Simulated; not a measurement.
# K on Ta(110): the work function

The potential energy of an electron, averaged over planes parallel to the surface, for a clean slab of Ta(110) and one with K on its upper face (PBE-D3(BJ)). Zero is each slab's Fermi level.

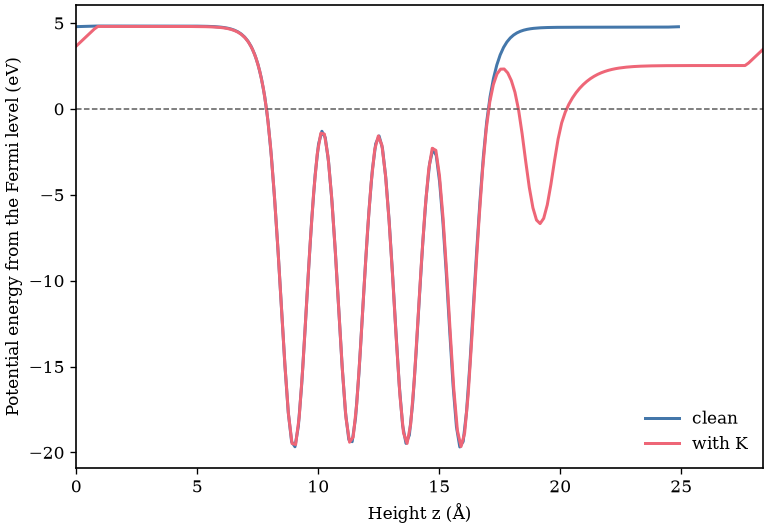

There is one K atom to 15.5 Å² of surface. K lowers the work function of the covered face from 4.76 to 2.53 eV; the bare lower face of the same slab stays at 4.80 eV. A drop means that the layer carries a dipole with its positive end outwards, of 0.19 e Å for each adsorbate. The slopes at the cell's edges are the counter-step of the dipole correction.

Values given without a source come from calculations.

Measured cost of the runs behind these results (PBE-D3(BJ), cutoff 420 eV), all on 4 threads of Arm Neoverse N1, shared host:

| run | formula | atoms | k-mesh | wall time |
| --- | --- | --- | --- | --- |
| relaxation of atoms | Ta | 4 | 11×11×1 | 40 s |
| relaxation of atoms and DOS | KTa8 | 18 | 6×6×1 | 13 min |
